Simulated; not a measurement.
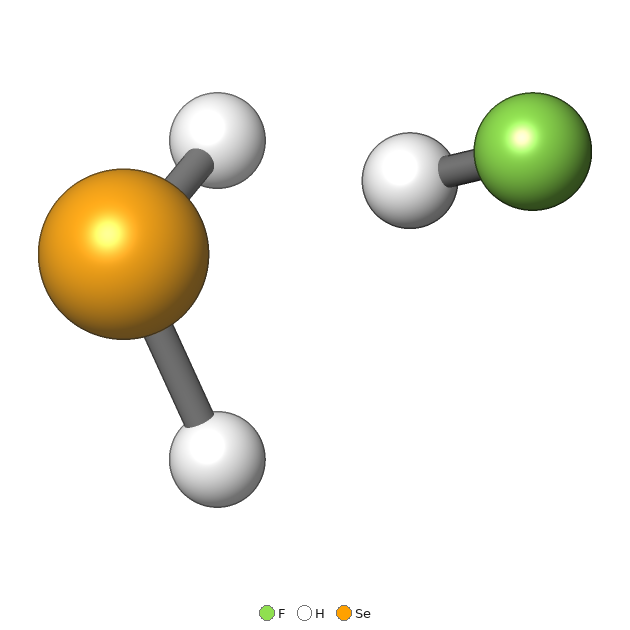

Geometry: a pair of rigid molecules at a changed separation. Level of theory: RKS PBE0-D4/def2-TZVPPD.

Q: Estimate the HOMO–LUMO gap.

A: 7.49 eV.

Q: What is the HOMO energy (Kohn–Sham orbital)?

A: −8.12 eV.

Cost: the PBE0-D4/def2-TZVPPD run behind this (5 atoms in its input) took 1.6 s on 2 threads of Intel Xeon Platinum 8488C. The host was shared, and the program was a development build.
